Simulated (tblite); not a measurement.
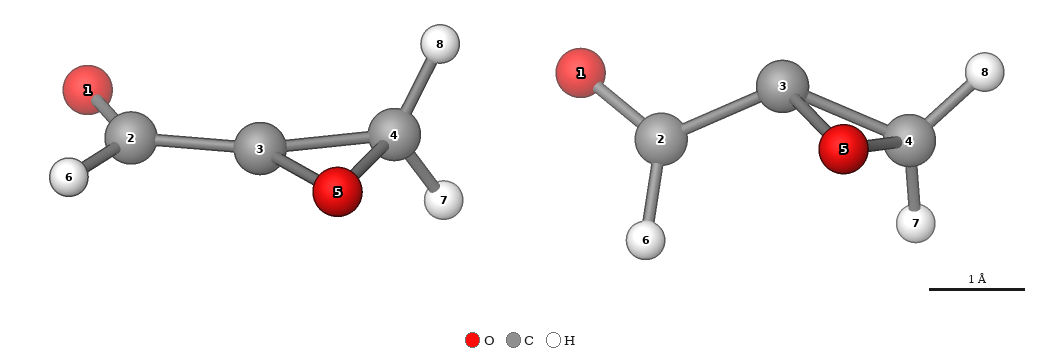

Two geometries of C3H3O2 (multiplicity 2), drawn at one scale. One is the start of a relaxation, the other its converged end. Style: ball-and-stick. Shown face on.

All numbers below come from GFN2-xTB geometry optimisation, gas phase in tblite. 

**Which of the two is the end point?**

The left one is the relaxed one. H6 moves most after the best rigid fit: 1.10 Å. By element the largest moves are H 1.10 Å, C 0.66 Å, O 0.51 Å. Some distances before and after: C2–C3 1.462 → 1.394 Å, C3–O5 1.392 → 1.325 Å, C3–C4 1.467 → 1.439 Å, C4–O5 1.437 → 1.447 Å. Bond angles that change, for instance: C2–C3–C4 127.2° → 156.5°, C2–C3–O5 116.7° → 140.6°, C3–C4–H8 114.9° → 120.1°. Over 45 geometry steps the energy falls by 0.778 eV.

Cost: the GFN2-xTB geometry optimisation behind this (8 atoms in its input) needed 0.1 s (wall time) on one thread of Arm Neoverse V2, with a peak memory of 0.18 GiB. The host was shared with other jobs, which can slow a run.
